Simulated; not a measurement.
Geometry relaxation, with input and output: SiH$_{2}$ClF (part 1 of 2)

- system: SiH$_{2}$ClF
- method: RKS PBE0-D4/6-31G*

The input holds or restrains some coordinates. It belongs to a series of runs on one base structure; here: pulled along the bonds that form and break, towards end B. Figures and captions count atoms from 1; the log counts them from 0 in places.

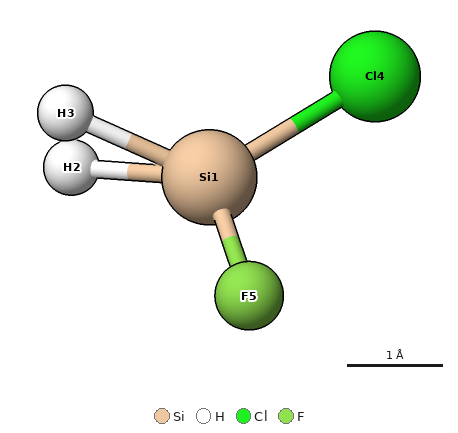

The input geometry (ball-and-stick view, seen at a tilt; atoms are numbered from 1 in the order of the input). Bond lengths as drawn: Cl–Si 2.13 Å, F–Si 1.59 Å and H–Si 1.66 Å.

The input:
```yaml
crystal:
  periodic: [false, false, false]
  atoms:
    - { symbol: Si, position_ang: [0.0, 0.0, 0.0] }
    - { symbol: H, position_ang: [0.9994, 0.0, 1.3254] }
    - { symbol: H, position_ang: [1.5827, 0.0, 0.5009] }
    - { symbol: Cl, position_ang: [-1.0032, 1.7381, -0.7093] }
    - { symbol: F, position_ang: [-0.7489, -1.2974, -0.5295] }
basis:
  gaussian: { orbitals: "6-31G*" }
hamiltonian:
  xc: pbe0
  dispersion: d4
relax:
  f_tol: 0.15
  max_steps: 25
  restrain:
    - { distance: [1, 2], at: 0.66, k: 30.0 }
    - { distance: [0, 1], at: 2.66, k: 30.0 }
    - { distance: [0, 2], at: 2.66, k: 30.0 }
output:
  orbitals: {}
```

Command:
```bash
dft run input.yaml --threads 1 --pin off --max-ram 2048MiB --backend cpu --events-out ev --progress --plain --runs-dir out
```

Output:
```
The last accepted step is kept in [file] (removed where the run ends without a failure and the disk answers)
Engine: dft, x86_64-unknown-linux-gnu
Functional definition: PBE0
  parameter a = 0.25
  parameter kappa = 0.804
  parameter beta = 0.06672455060314922
  exchange = (1 - a)*pbe_x(kappa = kappa, mu = beta*pi^2/3) + a*exact_x
  correlation = pbe_c(beta = beta)
566 factors; integrals over basis functions are off by at most 5.9e-4 eV
mean field evaluation 1: about -23135.2505 eV, gradient 2.6e1 eV
mean field evaluation 2: about -23133.7623 eV, gradient 4.1e1 eV
mean field evaluation 4: about -23136.2766 eV, gradient 9.2e-1 eV
mean field evaluation 8: about -23136.2942 eV, gradient 9.1e-3 eV
mean field -23136.29421674 eV, -850.2431301217 hartree, gradient 5.5e-5 eV, S^2 0.000000; 0 other end points of the search recorded, 0 dependent functions left out
the calculation of the forces begins
reference -23136.29423949 eV, -850.2431309577 hartree; 21, 21 occupied and 36, 36 virtual orbitals, 566 factors
relax step   1: F+E_penalty+E_count = -23136.37050724 eV  Δ(F+E_penalty+E_count) = +0.000e0 eV  max|allowed force component| = 4.569e0 eV/Å  E_restraint = 31.83604869 eV  max|allowed force component, restraints' pulls added| = 4.379e1 eV/Å  Δτ_max = 0.0000 Å  (24 SCF iters, accepted)
  distance H 1 - H 2 = 1.0100 Å
  distance Si 0 - H 1 = 1.6600 Å
  distance Si 0 - H 2 = 1.6601 Å
these checks for a lower state are left out or cut short: starts, cluster_reference, orbital_swaps, neighbouring_geometries, increment
566 factors; integrals over basis functions are off by at most 5.9e-4 eV
mean field evaluation 16: about -23134.6972 eV, gradient 4.9e-1 eV
mean field -23134.69938186 eV, -850.1845210211 hartree, gradient 1.1e-5 eV, S^2 0.000000; 0 other end points of the search recorded, 0 dependent functions left out
[... from here on the field's lines of each further geometry are left out, up to the last ...]
relax step   2: F+E_penalty+E_count = -23134.79340545 eV  Δ(F+E_penalty+E_count) = +1.577e0 eV  max|allowed force component| = 5.421e0 eV/Å  E_restraint = 16.87005892 eV  max|allowed force component, restraints' pulls added| = 2.821e1 eV/Å  Δτ_max = 0.1950 Å  (30 SCF iters, accepted)
relax step   3: F+E_penalty+E_count = -23136.78532914 eV  Δ(F+E_penalty+E_count) = -1.992e0 eV  max|allowed force component| = 4.401e0 eV/Å  E_restraint = 6.31281556 eV  max|allowed force component, restraints' pulls added| = 1.789e1 eV/Å  Δτ_max = 0.1949 Å  (60 SCF iters, accepted)
relax step   4: F+E_penalty+E_count = -23137.51807894 eV  Δ(F+E_penalty+E_count) = -7.327e-1 eV  max|allowed force component| = 4.440e0 eV/Å  E_restraint = 0.35717931 eV  max|allowed force component, restraints' pulls added| = 5.416e0 eV/Å  Δτ_max = 0.1952 Å  (28 SCF iters, accepted)
relax step   5: F+E_penalty+E_count = -23138.28119187 eV  Δ(F+E_penalty+E_count) = -7.631e-1 eV  max|allowed force component| = 4.814e0 eV/Å  E_restraint = 0.07658959 eV  max|allowed force component, restraints' pulls added| = 4.776e0 eV/Å  Δτ_max = 0.1948 Å  (29 SCF iters, accepted)
relax step   6: F+E_penalty+E_count = -23138.97668284 eV  Δ(F+E_penalty+E_count) = -6.955e-1 eV  max|allowed force component| = 2.659e0 eV/Å  E_restraint = 0.06540807 eV  max|allowed force component, restraints' pulls added| = 2.669e0 eV/Å  Δτ_max = 0.1945 Å  (29 SCF iters, accepted)
relax step   7: F+E_penalty+E_count = -23139.36295103 eV  Δ(F+E_penalty+E_count) = -3.863e-1 eV  max|allowed force component| = 1.129e0 eV/Å  E_restraint = 0.05047591 eV  max|allowed force component, restraints' pulls added| = 5.103e-1 eV/Å  Δτ_max = 0.1949 Å  (28 SCF iters, accepted)
relax step   8: F+E_penalty+E_count = -23139.38594120 eV  Δ(F+E_penalty+E_count) = -2.299e-2 eV  max|allowed force component| = 1.424e0 eV/Å  E_restraint = 0.03767884 eV  max|allowed force component, restraints' pulls added| = 3.455e-1 eV/Å  Δτ_max = 0.1319 Å  (28 SCF iters, accepted)
relax step   9: F+E_penalty+E_count = -23139.38764600 eV  Δ(F+E_penalty+E_count) = -1.705e-3 eV  max|allowed force component| = 1.446e0 eV/Å  E_restraint = 0.03611268 eV  max|allowed force component, restraints' pulls added| = 2.745e-1 eV/Å  Δτ_max = 0.0284 Å  (26 SCF iters, accepted)
relax step  10: F+E_penalty+E_count = -23139.43690491 eV  Δ(F+E_penalty+E_count) = -4.926e-2 eV  max|allowed force component| = 1.403e0 eV/Å  E_restraint = 0.05516695 eV  max|allowed force component, restraints' pulls added| = 3.905e-1 eV/Å  Δτ_max = 0.1963 Å  (29 SCF iters, accepted)
relax step  11: F+E_penalty+E_count = -23139.48355688 eV  Δ(F+E_penalty+E_count) = -4.665e-2 eV  max|allowed force component| = 1.513e0 eV/Å  E_restraint = 0.08113307 eV  max|allowed force component, restraints' pulls added| = 8.496e-1 eV/Å  Δτ_max = 0.1968 Å  (29 SCF iters, accepted)
relax step  12: F+E_penalty+E_count = -23139.51593367 eV  Δ(F+E_penalty+E_count) = -3.238e-2 eV  max|allowed force component| = 1.620e0 eV/Å  E_restraint = 0.04456445 eV  max|allowed force component, restraints' pulls added| = 1.026e0 eV/Å  Δτ_max = 0.1706 Å  (30 SCF iters, accepted)
relax step  13: F+E_penalty+E_count = -23139.56692629 eV  Δ(F+E_penalty+E_count) = -5.099e-2 eV  max|allowed force component| = 1.440e0 eV/Å  E_restraint = 0.04194674 eV  max|allowed force component, restraints' pulls added| = 1.142e0 eV/Å  Δτ_max = 0.1948 Å  (31 SCF iters, accepted)
relax step  14: F+E_penalty+E_count = -23139.60849782 eV  Δ(F+E_penalty+E_count) = -4.157e-2 eV  max|allowed force component| = 1.265e0 eV/Å  E_restraint = 0.03461903 eV  max|allowed force component, restraints' pulls added| = 7.763e-1 eV/Å  Δτ_max = 0.1924 Å  (29 SCF iters, accepted)
relax step  15: F+E_penalty+E_count = -23139.64369005 eV  Δ(F+E_penalty+E_count) = -3.519e-2 eV  max|allowed force component| = 1.028e0 eV/Å  E_restraint = 0.04807151 eV  max|allowed force component, restraints' pulls added| = 7.106e-1 eV/Å  Δτ_max = 0.1907 Å  (28 SCF iters, accepted)
relax step  16: F+E_penalty+E_count = -23139.64618586 eV  Δ(F+E_penalty+E_count) = -2.496e-3 eV  max|allowed force component| = 1.389e0 eV/Å  E_restraint = 0.03215412 eV  max|allowed force component, restraints' pulls added| = 6.419e-1 eV/Å  Δτ_max = 0.1927 Å  (28 SCF iters, accepted)
relax step  17: F+E_penalty+E_count = -23139.68408021 eV  Δ(F+E_penalty+E_count) = -3.789e-2 eV  max|allowed force component| = 4.864e-1 eV/Å  E_restraint = 0.07662938 eV  max|allowed force component, restraints' pulls added| = 1.331e0 eV/Å  Δτ_max = 0.1243 Å  (28 SCF iters, rejected (line search))
relax step  18: F+E_penalty+E_count = -23139.67213551 eV  Δ(F+E_penalty+E_count) = -2.595e-2 eV  max|allowed force component| = 1.045e0 eV/Å  E_restraint = 0.04560278 eV  max|allowed force component, restraints' pulls added| = 4.298e-1 eV/Å  Δτ_max = 0.0605 Å  (28 SCF iters, accepted)
relax step  19: F+E_penalty+E_count = -23139.66665864 eV  Δ(F+E_penalty+E_count) = +5.477e-3 eV  max|allowed force component| = 1.263e0 eV/Å  E_restraint = 0.03685072 eV  max|allowed force component, restraints' pulls added| = 1.717e-1 eV/Å  Δτ_max = 0.0721 Å  (27 SCF iters, accepted)
relax step  20: F+E_penalty+E_count = -23139.67068027 eV  Δ(F+E_penalty+E_count) = -4.022e-3 eV  max|allowed force component| = 1.177e0 eV/Å  E_restraint = 0.03563707 eV  max|allowed force component, restraints' pulls added| = 4.305e-2 eV/Å  Δτ_max = 0.1011 Å  (27 SCF iters, accepted)
relax step  21: F+E_penalty+E_count = -23139.58149809 eV  Δ(F+E_penalty+E_count) = +8.918e-2 eV  max|allowed force component| = 1.785e0 eV/Å  E_restraint = 0.45388200 eV  max|allowed force component, restraints' pulls added| = 5.905e0 eV/Å  Δτ_max = 0.1942 Å  (27 SCF iters, rejected (line search))
relax step  22: F+E_penalty+E_count = -23139.64363367 eV  Δ(F+E_penalty+E_count) = +2.705e-2 eV  max|allowed force component| = 1.385e0 eV/Å  E_restraint = 0.01913139 eV  max|allowed force component, restraints' pulls added| = 6.713e-1 eV/Å  Δτ_max = 0.0946 Å  (28 SCF iters, rejected (line search))
relax step  23: F+E_penalty+E_count = -23139.66420254 eV  Δ(F+E_penalty+E_count) = +6.478e-3 eV  max|allowed force component| = 1.233e0 eV/Å  E_restraint = 0.02976863 eV  max|allowed force component, restraints' pulls added| = 2.409e-1 eV/Å  Δτ_max = 0.0446 Å  (28 SCF iters, rejected (line search))
the calculation of the forces begins
reference -23139.59049884 eV, -850.3642662545 hartree; 21, 21 occupied and 36, 36 virtual orbitals, 566 factors
relax step  24: F+E_penalty+E_count = -23139.66862569 eV  Δ(F+E_penalty+E_count) = +2.055e-3 eV  max|allowed force component| = 1.205e0 eV/Å  E_restraint = 0.03321504 eV  max|allowed force component, restraints' pulls added| = 1.057e-1 eV/Å  Δτ_max = 0.0156 Å  (23 SCF iters, accepted)
  distance H 1 - H 2 = 0.7067 Å
  distance Si 0 - H 1 = 2.6642 Å
  distance Si 0 - H 2 = 2.6634 Å
566 factors; integrals over basis functions are off by at most 1.0e-3 eV
mean field evaluation 192: about -23139.5905 eV, gradient 6.8e-6 eV
```

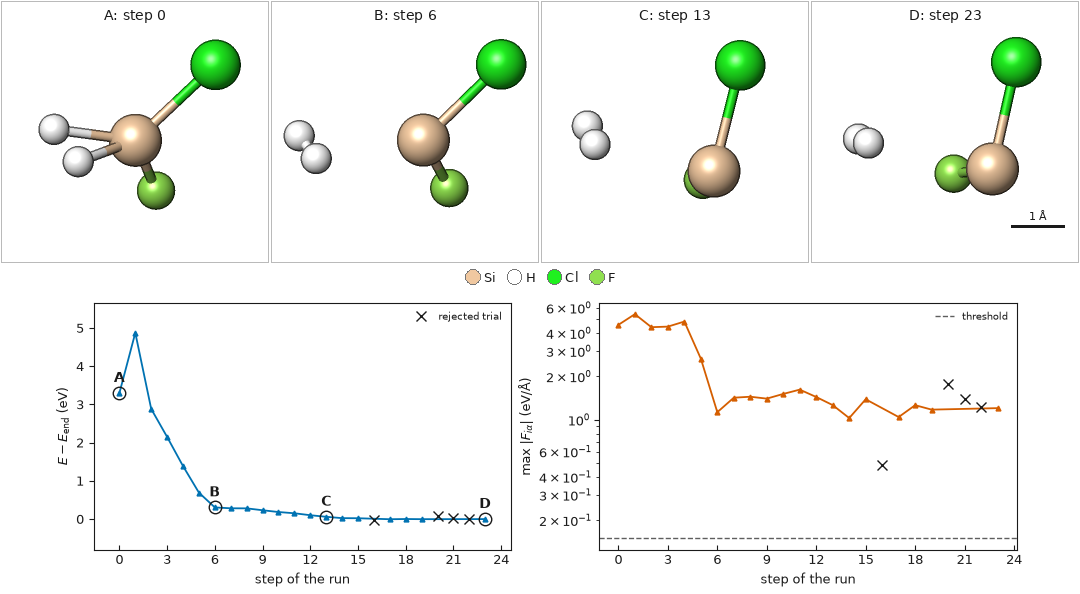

Frames of the restrained relaxation (ball-and-stick view, seen at a tilt) above the curves, on which the letters mark them (the first geometry is step 0 here and step 1 in the log).

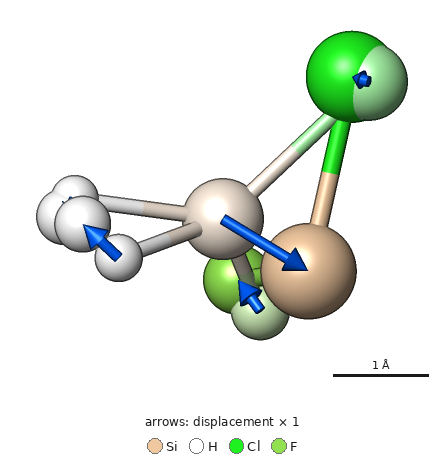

Start (faint) and end (solid) with the displacements as blue arrows, at true length (ball-and-stick view, seen at a tilt). The two geometries are laid on each other by the best rigid fit. The atom that moves furthest after the best rigid fit is Si1 (1.06 Å). Largest moves by element: Si 1.06 Å, H 0.52 Å, F 0.41 Å, Cl 0.21 Å. Distances before and after: Si1–H2 1.660 → 2.664 Å, H2–H3 1.010 → 0.707 Å, Si1–Cl4 2.128 → 2.097 Å, Si1–F5 1.589 → 1.614 Å. New bonds form: H2–H3 (1.01 → 0.71 Å). Bonds break: Si1–H2 (1.66 → 2.66 Å), Si1–H3 (1.66 → 2.66 Å). Among the angles that change: Cl4–Si1–F5 109.5° → 100.4°. The energy falls by 3.298 eV in 23 geometry steps. The largest force component goes from 4.6 to 1.2 eV/Å. The line search rejected the trial steps at points 16, 20, 21, 22 (counted from 0) and went back. (Atoms are counted from 1 in the order of the input.)

```
mean field -23139.59047827 eV, -850.3642654985 hartree, gradient 7.9e-6 eV, S^2 0.000000; 1 other end points of the search recorded, 0 dependent functions left out
the calculation of the forces begins
reference -23139.59049884 eV, -850.3642662545 hartree; 21, 21 occupied and 36, 36 virtual orbitals, 566 factors
Total energy: -23139.66864627 eV, -850.3671381195 hartree
Atom 0 at    -0.052530    -0.135930    -1.050281 Å, force    -0.131220    -0.027460    -0.194046 eV/Å
Atom 1 at     1.110309    -0.167289     1.346508 Å, force    -1.079157    -0.715795     0.883014 eV/Å
Atom 2 at     1.631819     0.152528     0.992619 Å, force     1.205044     0.718526    -0.682228 eV/Å
Atom 3 at    -0.933021     1.710172    -0.587057 Å, force    -0.007093     0.021781    -0.006016 eV/Å
Atom 4 at    -0.926577    -1.118781    -0.114289 Å, force     0.012426     0.002949    -0.000723 eV/Å
Dipole moment:     0.242472    -0.171873    -0.070820 e Å
```

The PBE0-D4/6-31G* relaxation behind this (5 atoms in its input) took 56 s on one thread of Intel Xeon Platinum 8259CL (Skylake/Cascade Lake), with a peak memory of 0.14 GiB. The host was shared with other jobs. The program was a development build.
